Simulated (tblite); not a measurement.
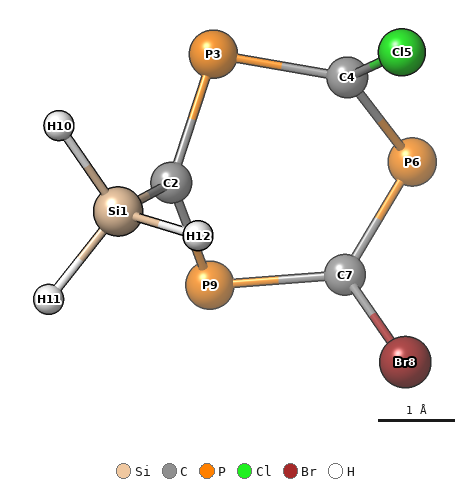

*The input geometry (ball-and-stick view, seen at a tilt; atoms are numbered from 1 in the order of the input).*

**Geometry relaxation, with input and output: C₃H₃BrClP₃Si (part 1 of 2)**

C₃H₃BrClP₃Si, SMILES [SiH3]c1pc(Cl)pc(Br)p1, computed with GFN2-xTB geometry optimisation, gas phase (tblite 0.8.0).

**Input file**
```
{"job": {"kind": "relax", "xc": "GFN2-xTB", "basis": "xTB"}, "charge": 0, "multiplicity": 1}
Si    -1.961300     0.351500     0.440500
C     -0.692100     0.157900    -0.837100
P      0.376400     1.580200    -1.337500
C      1.853800     1.066800    -0.396700
Cl     2.100700     1.689900     1.198000
P      2.746800    -0.460400    -0.906400
C      1.383000    -1.597200    -0.460600
Br     1.420500    -2.483000     1.213000
P     -0.186500    -1.533600    -1.410100
H     -2.576700     1.711600     0.411000
H     -3.074400    -0.630300     0.266100
H     -1.388800     0.146100     1.793800
```

The first line tells a small driver script what to run in tblite; the rest is the geometry in Å.

Hardware: 1 CPU thread, shared host.

Run as:
```bash
OMP_NUM_THREADS=1 python <driver script> task.json out
```

**Output**
```
step      E/eV     max force
  0    -696.86622    3.221
  1    -697.10590    1.270
  2    -697.22936    1.061
  3    -697.36275    1.491
  4    -697.51440    2.683
  5    -697.75006    2.095
  6    -698.19134    1.813
  7    -698.40741    1.806
  8    -698.80518    3.079
  9    -698.78780    4.781
 10    -699.45496    2.935
 11    -699.88555    1.730
 12    -700.21800    2.873
 13    -700.40584    1.057
 14    -700.60100    0.874
 15    -700.70855    1.053
 16    -700.79713    0.875
 17    -700.84719    0.639
 18    -700.89319    0.741
 19    -700.95092    0.752
 20    -701.02021    0.776
 21    -701.07408    0.868
 22    -701.12064    0.771
 23    -701.15621    0.647
 24    -701.18323    0.473
 25    -701.21289    0.619
 26    -701.24554    0.567
 27    -701.28692    0.888
 28    -701.33693    1.042
 29    -701.38898    0.810
 30    -701.43993    0.599
 31    -701.48299    0.633
 32    -701.52996    0.753
 33    -701.59404    0.870
 34    -701.66070    0.851
 35    -701.71781    0.833
 36    -701.75188    0.789
 37    -701.78319    0.594
 38    -701.80153    0.432
 39    -701.81986    0.363
 40    -701.84114    0.464
 41    -701.86158    0.426
 42    -701.87924    0.484
 43    -701.89335    0.558
 44    -701.90825    0.521
 45    -701.92481    0.426
 46    -701.94398    0.314
 47    -701.96398    0.338
 48    -701.98280    0.398
 49    -701.99523    0.386
 50    -702.00728    0.260
 51    -702.01486    0.250
 52    -702.02579    0.267
 53    -702.03435    0.310
 54    -702.04844    0.342
 55    -702.05880    0.236
 56    -702.06718    0.254
 57    -702.07400    0.195
 58    -702.07910    0.179
 59    -702.08277    0.156
 60    -702.08584    0.135
 61    -702.08848    0.150
 62    -702.09044    0.117
 63    -702.09152    0.078
 64    -702.09225    0.073
 65    -702.09290    0.068
 66    -702.09342    0.062
 67    -702.09386    0.072
 68    -702.09435    0.074
 69    -702.09495    0.067
 70    -702.09557    0.067
 71    -702.09605    0.052
 72    -702.09643    0.074
 73    -702.09678    0.069
 74    -702.09709    0.039
 75    -702.09730    0.034
 76    -702.09746    0.044
 77    -702.09760    0.048
 78    -702.09770    0.031
 79    -702.09775    0.013
 80    -702.09778    0.010
 81    -702.09780    0.014
 82    -702.09781    0.012
 83    -702.09783    0.011
 84    -702.09786    0.016
 85    -702.09791    0.020
 86    -702.09795    0.020
 87    -702.09798    0.011
 88    -702.09799    0.009
```

**Trajectory as extended XYZ (Å, eV, eV/Å), 39 of the 89 frames kept, from step=0 to step=88**
```
12
Properties=species:S:1:pos:R:3:forces:R:3 step=0 energy=-696.86622
Si   -1.9613    0.3515    0.4405   -2.0990   0.3110   1.2630
C    -0.6921    0.1579   -0.8371    2.4740  -0.5550  -1.9870
P     0.3764    1.5802   -1.3375    0.1790  -0.9380   0.9300
C     1.8538    1.0668   -0.3967   -0.5500  -0.4590  -0.1730
Cl    2.1007    1.6899    1.1980   -0.2730  -0.3950  -0.2410
P     2.7468   -0.4604   -0.9064   -0.5400   0.2030  -0.4260
C     1.3830   -1.5972   -0.4606   -0.2020   0.9170  -0.4020
Br    1.4205   -2.4830    1.2130   -0.1010   0.0290   0.0360
P    -0.1865   -1.5336   -1.4101    0.2200   1.0260   1.3880
H    -2.5767    1.7116    0.4110    0.3460  -0.3510  -0.0870
H    -3.0744   -0.6303    0.2661    0.4740   0.2070  -0.0430
H    -1.3888    0.1461    1.7938    0.0710   0.0060  -0.2590
12
Properties=species:S:1:pos:R:3:forces:R:3 step=2 energy=-697.22936
Si   -2.0102    0.3584    0.4630    0.2310  -0.0460  -0.3630
C    -0.6285    0.1406   -0.8849   -0.0550  -0.1650   0.0840
P     0.3834    1.5527   -1.3067    0.2530  -0.0260   0.2630
C     1.8375    1.0475   -0.3982   -0.0470  -0.3690   0.3980
Cl    2.0888    1.6736    1.1897   -0.2800  -0.3440   0.0180
P     2.7275   -0.4534   -0.9281   -0.2560   0.0990  -0.9200
C     1.3848   -1.5611   -0.4692    0.7260   0.7350   0.2410
Br    1.4152   -2.4807    1.2122   -0.2390   0.1500  -0.1360
P    -0.1846   -1.5014   -1.3592   -0.5040  -0.0150   0.8660
H    -2.5661    1.7037    0.4073    0.0840   0.1370  -0.1030
H    -3.0612   -0.6266    0.2634    0.0110  -0.1620  -0.1280
H    -1.3855    0.1462    1.7845    0.0770   0.0060  -0.2200
12
Properties=species:S:1:pos:R:3:forces:R:3 step=5 energy=-697.75006
Si   -2.0450    0.3623    0.4470    1.2140  -0.1310  -0.7450
C    -0.5575    0.1191   -0.9410   -1.8610   0.5180   0.8100
P     0.4313    1.5127   -1.2346    0.0400   0.7270  -0.7900
C     1.8150    0.9617   -0.3284    0.6090  -0.6290   0.6770
Cl    2.0377    1.6033    1.1979    0.3310   0.0720   1.1220
P     2.6776   -0.4105   -1.1165    0.6920   0.8280  -1.2840
C     1.4725   -1.4140   -0.4455   -0.5010  -0.4140   0.3990
Br    1.3714   -2.4458    1.1901    0.0140   0.5650  -0.1850
P    -0.2512   -1.5041   -1.1556   -0.2210  -1.5900   0.4510
H    -2.5388    1.7156    0.3852   -0.0990   0.3690  -0.1290
H    -3.0426   -0.6485    0.2383   -0.2620  -0.3290  -0.2000
H    -1.3691    0.1475    1.7371    0.0440   0.0150  -0.1260
12
Properties=species:S:1:pos:R:3:forces:R:3 step=7 energy=-698.40741
Si   -2.0106    0.3602    0.3815    0.0230   0.0920  -0.4570
C    -0.6086    0.1215   -0.9512   -1.0290  -0.6860   0.3430
P     0.4846    1.5010   -1.2124    0.1840  -1.2830  -0.3250
C     1.8251    0.8091   -0.2236   -0.4940  -1.5980  -0.1730
Cl    2.0151    1.5347    1.2931    0.6660  -0.1600   0.7020
P     2.6608   -0.3075   -1.3837   -0.4380   0.3040   0.5650
C     1.5185   -1.2742   -0.4084   -0.6600   1.1960  -0.6340
Br    1.3368   -2.3677    1.1578    0.7540   0.4070   0.1510
P    -0.3206   -1.5869   -0.9098    0.7440   1.6460  -0.0150
H    -2.5151    1.7472    0.3526    0.0470  -0.2320  -0.0950
H    -3.0357   -0.6882    0.1986    0.2310   0.2730  -0.0620
H    -1.3492    0.1502    1.6796   -0.0270   0.0430   0.0000
12
Properties=species:S:1:pos:R:3:forces:R:3 step=9 energy=-698.78780
Si   -1.9718    0.3676    0.2716   -3.6040   1.0160   2.9720
C    -0.7423    0.0989   -0.9471    3.0280  -1.5540  -2.2650
P     0.5810    1.3869   -1.2016    0.5720  -2.6330   0.2390
C     1.8016    0.4657   -0.0839   -0.9930   0.8580  -0.7330
Cl    2.0257    1.4179    1.4800    0.4410  -1.2340  -1.0350
P     2.5990   -0.1338   -1.7384   -1.3080   0.3610   2.1430
C     1.5515   -0.9667   -0.3913   -1.4330   0.1130  -0.1890
Br    1.3373   -2.2267    1.1219    1.5470  -0.3020   0.7640
P    -0.3699   -1.6181   -0.5611    1.4700   3.1120  -1.9120
H    -2.4770    1.7797    0.2968    0.0870  -0.5460  -0.1180
H    -3.0112   -0.7300    0.1344    0.4540   0.6280   0.0250
H    -1.3226    0.1579    1.5926   -0.2600   0.1810   0.1100
12
Properties=species:S:1:pos:R:3:forces:R:3 step=12 energy=-700.21800
Si   -2.0634    0.3954    0.3557    0.2530  -0.2240  -0.0720
C    -0.7517    0.0746   -0.9775   -0.7310   1.4100  -0.2790
P     0.6008    1.2543   -1.2649    0.5140   0.0500  -0.6130
C     1.7267    0.4393   -0.1003   -0.1940   2.2950   1.7180
Cl    2.1009    1.3749    1.4620    0.0640  -1.1450  -1.0110
P     2.5712   -0.1221   -1.5923    0.0250   0.3930  -0.3880
C     1.4458   -0.9406   -0.3948    0.0630  -1.6680   0.7770
Br    1.4681   -2.2276    1.1592    0.9870  -0.1250   0.0800
P    -0.2568   -1.4913   -0.7323   -0.2920  -1.5400  -0.2590
H    -2.4936    1.7626    0.2955   -0.2500   0.4670  -0.0890
H    -3.0029   -0.6885    0.1430   -0.2630  -0.0390   0.0090
H    -1.3438    0.1685    1.6207   -0.1750   0.1270   0.1280
12
Properties=species:S:1:pos:R:3:forces:R:3 step=14 energy=-700.60100
Si   -2.0813    0.3957    0.3739    0.6110   0.1320  -0.4930
C    -0.7714    0.1086   -1.0080   -0.3750  -0.3990   0.1500
P     0.6320    1.2215   -1.3065    0.3780   0.5020  -0.6070
C     1.6851    0.4872   -0.0314   -0.1870  -0.4030  -0.4370
Cl    2.1216    1.3073    1.4065    0.3310  -0.2580   0.3970
P     2.5602   -0.0996   -1.5753   -0.6500   0.3240   0.4420
C     1.4320   -0.9601   -0.3484    0.5270   0.1000   0.6760
Br    1.5497   -2.2331    1.1684    0.8290  -0.0980  -0.0100
P    -0.2498   -1.5028   -0.7747   -0.8090  -0.0210  -0.2130
H    -2.5077    1.7772    0.2909   -0.1680   0.1910  -0.0400
H    -3.0122   -0.6798    0.1456   -0.3620  -0.1720  -0.0150
H    -1.3570    0.1772    1.6331   -0.1260   0.1010   0.1490
12
Properties=species:S:1:pos:R:3:forces:R:3 step=16 energy=-700.79713
Si   -2.0740    0.4067    0.3674   -0.0090   0.0830  -0.2630
C    -0.8124    0.1138   -1.0262    0.6140  -0.5550  -0.2830
P     0.6723    1.2013   -1.3772   -0.3530   0.4450   0.1130
C     1.6340    0.4840   -0.0029   -0.2160  -0.2530  -0.4380
Cl    2.1724    1.2418    1.4090    0.2790   0.0910   0.6830
P     2.5213   -0.0578   -1.5390   -0.1880  -0.2240  -0.0060
C     1.4233   -0.9632   -0.2854   -0.1520  -0.0520   0.0710
Br    1.6734   -2.2333    1.1772    0.6270  -0.0270  -0.1000
P    -0.2713   -1.5043   -0.8266   -0.3890   0.3010   0.2110
H    -2.5275    1.7949    0.2826   -0.0400  -0.0660  -0.0320
H    -3.0344   -0.6758    0.1454   -0.0500   0.1470   0.0490
H    -1.3757    0.1911    1.6497   -0.1220   0.1110  -0.0050
12
Properties=species:S:1:pos:R:3:forces:R:3 step=19 energy=-700.95092
Si   -2.0645    0.4197    0.3217   -0.0370  -0.0680  -0.0940
C    -0.7839    0.0920   -1.0741   -0.2670   0.4730  -0.1020
P     0.6633    1.2345   -1.3930   -0.2280  -0.1350   0.5710
C     1.5847    0.4708    0.0057    0.3500   0.3940   0.4140
Cl    2.2248    1.1848    1.4697   -0.1600  -0.2010  -0.2900
P     2.4646   -0.0550   -1.5396   -0.0850  -0.2200   0.0720
C     1.4031   -0.9702   -0.2409   -0.4980  -0.3590  -0.4320
Br    1.8400   -2.2325    1.1649    0.4420   0.0880  -0.1960
P    -0.3274   -1.5107   -0.8022    0.5080  -0.2530   0.4940
H    -2.5431    1.8027    0.2672    0.0400  -0.0750  -0.1310
H    -3.0545   -0.6547    0.1478    0.0740   0.2230  -0.0190
H    -1.4060    0.2179    1.6466   -0.1400   0.1310  -0.2880
12
Properties=species:S:1:pos:R:3:forces:R:3 step=21 energy=-701.07408
Si   -2.0625    0.4299    0.2685    0.1260  -0.0360  -0.0580
C    -0.7645    0.0865   -1.1304   -0.7670   0.0720   0.4010
P     0.6339    1.2565   -1.3525    0.0770  -0.2290   0.4670
C     1.5636    0.4631    0.0376    0.4570   0.0820   0.2360
Cl    2.2611    1.1164    1.5185   -0.2780  -0.2160  -0.5650
P     2.3975   -0.0719   -1.5454   -0.0790   0.0320   0.2480
C     1.3524   -0.9824   -0.2308    0.1730  -0.1790   0.1000
Br    2.0337   -2.2200    1.1318    0.1530   0.1510  -0.4030
P    -0.3496   -1.5194   -0.7243    0.2250   0.1410   0.2020
H    -2.5521    1.8024    0.2391    0.0420   0.0800  -0.2320
H    -3.0667   -0.6168    0.1464   -0.0860  -0.0030  -0.1310
H    -1.4455    0.2551    1.6155   -0.0430   0.1050  -0.2640
12
Properties=species:S:1:pos:R:3:forces:R:3 step=23 energy=-701.15621
Si   -2.0643    0.4348    0.2428   -0.2190   0.1000   0.0110
C    -0.7904    0.0822   -1.1368   -0.1140  -0.2990   0.4610
P     0.6195    1.2524   -1.2954   -0.0670  -0.0250   0.1330
C     1.5823    0.4554    0.0648   -0.0340  -0.3510  -0.3330
Cl    2.2603    1.0730    1.5166    0.0450   0.0630   0.0290
P     2.3630   -0.0774   -1.5461    0.0460   0.0910   0.1270
C     1.3396   -0.9926   -0.2231    0.5390   0.1340   0.3310
Br    2.1312   -2.2019    1.0877    0.1200  -0.0710  -0.2850
P    -0.3487   -1.5137   -0.6613   -0.2490   0.2450  -0.1160
H    -2.5506    1.8060    0.2083    0.0300   0.1340  -0.2540
H    -3.0756   -0.5988    0.1354   -0.1690  -0.0920  -0.1360
H    -1.4652    0.2799    1.5809    0.0710   0.0710   0.0320
12
Properties=species:S:1:pos:R:3:forces:R:3 step=25 energy=-701.21289
Si   -2.0843    0.4462    0.2230   -0.5460   0.1240   0.2650
C    -0.8167    0.0670   -1.1164    0.4590  -0.0760   0.1920
P     0.6016    1.2483   -1.2443   -0.2230   0.0360  -0.0940
C     1.5927    0.4347    0.0735   -0.1510  -0.0930  -0.0420
Cl    2.2682    1.0368    1.5221    0.1800   0.2210   0.2600
P     2.3371   -0.0729   -1.5430    0.1820   0.0540  -0.1660
C     1.3558   -1.0024   -0.1966    0.0740  -0.0510  -0.0770
Br    2.2329   -2.1934    1.0337    0.1500  -0.2770  -0.0920
P    -0.3627   -1.5038   -0.6141    0.0180  -0.1370  -0.0390
H    -2.5490    1.8205    0.1638   -0.0140   0.1880  -0.2480
H    -3.0959   -0.5888    0.1169   -0.1760  -0.0660  -0.0980
H    -1.4786    0.3071    1.5553    0.0460   0.0760   0.1380
12
Properties=species:S:1:pos:R:3:forces:R:3 step=28 energy=-701.33693
Si   -2.2067    0.4919    0.2050    0.0870   0.0440   0.0430
C    -0.8266    0.0235   -1.0148    0.0030   0.3230   0.2820
P     0.5290    1.2427   -1.1278    0.3670  -0.1390  -0.1310
C     1.6039    0.3816    0.1019    0.1400   0.4700   0.5210
Cl    2.3149    0.9840    1.5643    0.0740   0.1350  -0.0610
P     2.2918   -0.0542   -1.5490   -0.1260   0.2030  -0.0860
C     1.4050   -1.0451   -0.1566   -0.3450  -0.2130  -0.6270
Br    2.5208   -2.2239    0.8745   -0.0830  -0.2040  -0.0710
P    -0.3790   -1.5152   -0.4969    0.5440  -0.8690   0.1840
H    -2.5524    1.8928    0.0056   -0.1390   0.0320  -0.1270
H    -3.1851   -0.5728    0.0551   -0.1920   0.0720   0.0340
H    -1.5145    0.3939    1.5126   -0.3290   0.1470   0.0390
12
Properties=species:S:1:pos:R:3:forces:R:3 step=30 energy=-701.43993
Si   -2.2930    0.5244    0.2214    0.4920  -0.0310  -0.3360
C    -0.8238   -0.0001   -0.8921   -0.0810  -0.3250   0.3560
P     0.5083    1.2245   -1.0770    0.4260  -0.0900   0.0640
C     1.6269    0.3661    0.1278    0.1160   0.1650   0.1660
Cl    2.3411    1.0054    1.5801    0.0210  -0.1020  -0.2160
P     2.2888   -0.0255   -1.5540   -0.2280   0.1660   0.0870
C     1.4377   -1.0717   -0.1887    0.0660   0.2620  -0.2490
Br    2.6159   -2.2729    0.7768   -0.1810  -0.0560  -0.1330
P    -0.3409   -1.5673   -0.4446    0.1400  -0.2110   0.0230
H    -2.5607    1.9407   -0.0992   -0.1830  -0.3250   0.0500
H    -3.2541   -0.5710    0.0173   -0.0210   0.3630   0.1580
H    -1.5450    0.4468    1.5061   -0.5690   0.1840   0.0310
12
Properties=species:S:1:pos:R:3:forces:R:3 step=32 energy=-701.52996
Si   -2.3152    0.5419    0.2073    0.2520  -0.1060  -0.3360
C    -0.8097   -0.0388   -0.7977    0.2160  -0.5540   0.1570
P     0.5176    1.2130   -1.0351   -0.1160  -0.0860   0.1650
C     1.6530    0.3689    0.1557   -0.1000  -0.3370  -0.4170
Cl    2.3595    1.0171    1.5865    0.1360  -0.1530  -0.0570
P     2.2723    0.0026   -1.5639    0.0310   0.0740   0.0660
C     1.4562   -1.0724   -0.2368    0.5270   0.3580   0.4020
Br    2.6580   -2.3084    0.7050   -0.2080   0.0590  -0.2150
P    -0.3054   -1.6238   -0.3944   -0.1260   0.4810  -0.1430
H    -2.5791    1.9458   -0.1618   -0.1620  -0.3190   0.0370
H    -3.2978   -0.5412    0.0060    0.0430   0.4080   0.1490
H    -1.6083    0.4947    1.5032   -0.4920   0.1760   0.1940
12
Properties=species:S:1:pos:R:3:forces:R:3 step=35 energy=-701.71781
Si   -2.3593    0.5791    0.1091   -0.0700  -0.1080   0.3910
C    -0.7718   -0.1780   -0.5506    0.0310   0.7020  -0.4480
P     0.4767    1.1719   -0.8381   -0.4480  -0.0840  -0.0540
C     1.7273    0.3265    0.1876    0.0560  -0.1220  -0.0640
Cl    2.4394    0.9763    1.6090    0.3360  -0.1420   0.0820
P     2.2110    0.0801   -1.5914    0.1810   0.0640  -0.2100
C     1.5678   -1.0788   -0.2698    0.0110  -0.3410   0.4740
Br    2.8618   -2.3700    0.4317   -0.0500   0.0940  -0.0560
P    -0.2203   -1.7168   -0.2137    0.4400  -0.1190  -0.0370
H    -2.6446    1.9278   -0.3680    0.0150  -0.0680  -0.1960
H    -3.4261   -0.3951   -0.0231   -0.1730  -0.0300  -0.0550
H    -1.8606    0.6764    1.4913   -0.3300   0.1530   0.1720
12
Properties=species:S:1:pos:R:3:forces:R:3 step=37 energy=-701.78319
Si   -2.3688    0.5844    0.0944   -0.3460   0.0290   0.4820
C    -0.7755   -0.1909   -0.5087    0.2140   0.0900  -0.3620
P     0.4437    1.1445   -0.7911   -0.0950   0.3060  -0.0190
C     1.7383    0.3032    0.1927    0.2890   0.2510   0.4230
Cl    2.4964    0.9319    1.6112    0.2690  -0.0710   0.0050
P     2.1932    0.1068   -1.5841    0.1360  -0.1340  -0.2340
C     1.6037   -1.0976   -0.2305   -0.1670  -0.2540  -0.2010
Br    2.9532   -2.3729    0.3455   -0.0830   0.0850   0.0530
P    -0.1737   -1.7255   -0.1874    0.0520  -0.1650   0.0450
H    -2.6692    1.9118   -0.4382    0.1140  -0.0790  -0.1960
H    -3.4742   -0.3411   -0.0311   -0.1700  -0.1640  -0.0900
H    -1.9658    0.7447    1.5013   -0.2120   0.1060   0.0940
12
Properties=species:S:1:pos:R:3:forces:R:3 step=39 energy=-701.81986
Si   -2.3842    0.5853    0.1129   -0.1190  -0.1340   0.0570
C    -0.7668   -0.1884   -0.5048   -0.1100  -0.2340  -0.0350
P     0.4331    1.1471   -0.7802    0.3100   0.1770   0.0660
C     1.7517    0.3047    0.2045    0.0990  -0.0150  -0.0580
Cl    2.5296    0.9225    1.6108    0.2650  -0.0620   0.0150
P     2.1944    0.1075   -1.5851   -0.0220  -0.0570   0.0390
C     1.6104   -1.1094   -0.2300   -0.0570   0.2670  -0.1690
Br    2.9668   -2.3750    0.3218   -0.0280   0.0220   0.0850
P    -0.1513   -1.7341   -0.1846   -0.2670   0.2010  -0.0140
H    -2.6718    1.9007   -0.4692    0.1280  -0.1400  -0.1210
H    -3.4999   -0.3331   -0.0372   -0.0550  -0.1120  -0.0560
H    -2.0109    0.7715    1.5151   -0.1430   0.0870   0.1910
12
Properties=species:S:1:pos:R:3:forces:R:3 step=42 energy=-701.87924
Si   -2.4081    0.5625    0.1433    0.0080   0.0000  -0.1690
C    -0.7716   -0.1993   -0.5024   -0.0890   0.3420   0.3310
P     0.4573    1.1598   -0.7459    0.0000  -0.0460   0.1540
C     1.7889    0.3067    0.2208   -0.0320   0.0260  -0.1790
Cl    2.6459    0.8726    1.6098    0.1150  -0.0820  -0.1240
P     2.1892    0.1160   -1.5897   -0.0020   0.0630   0.0380
C     1.6188   -1.0922   -0.2428    0.0860   0.0080   0.0060
Br    2.9881   -2.3657    0.2846   -0.0420  -0.0180   0.0620
P    -0.1362   -1.7294   -0.1764   -0.2340   0.0850   0.0000
H    -2.6646    1.8401   -0.5453    0.1460  -0.1580  -0.0030
H    -3.5548   -0.3167   -0.0497    0.0760  -0.1490   0.0060
H    -2.1515    0.8449    1.5676   -0.0340  -0.0710  -0.1220
12
Properties=species:S:1:pos:R:3:forces:R:3 step=44 energy=-701.90825
Si   -2.4357    0.5538    0.1503   -0.0030   0.0950  -0.1250
C    -0.7862   -0.1853   -0.4612    0.2060   0.3930   0.2740
P     0.4664    1.1664   -0.7009   -0.0920   0.0120  -0.0170
C     1.8177    0.3063    0.2128   -0.0560   0.0320   0.0960
Cl    2.7009    0.8507    1.5970    0.1050  -0.0670  -0.1120
P     2.1910    0.1240   -1.5941   -0.1450   0.1350  -0.0890
C     1.6333   -1.0851   -0.2535   -0.2500  -0.1990   0.0440
Br    2.9931   -2.3658    0.2628   -0.0070  -0.0730   0.0610
P    -0.1532   -1.7142   -0.1591    0.1300  -0.0140   0.0070
H    -2.6417    1.8071   -0.5923    0.0600  -0.0920   0.0250
H    -3.5768   -0.3312   -0.0641    0.1160  -0.1170   0.0350
H    -2.2077    0.8728    1.5762   -0.0640  -0.1040  -0.1980
```
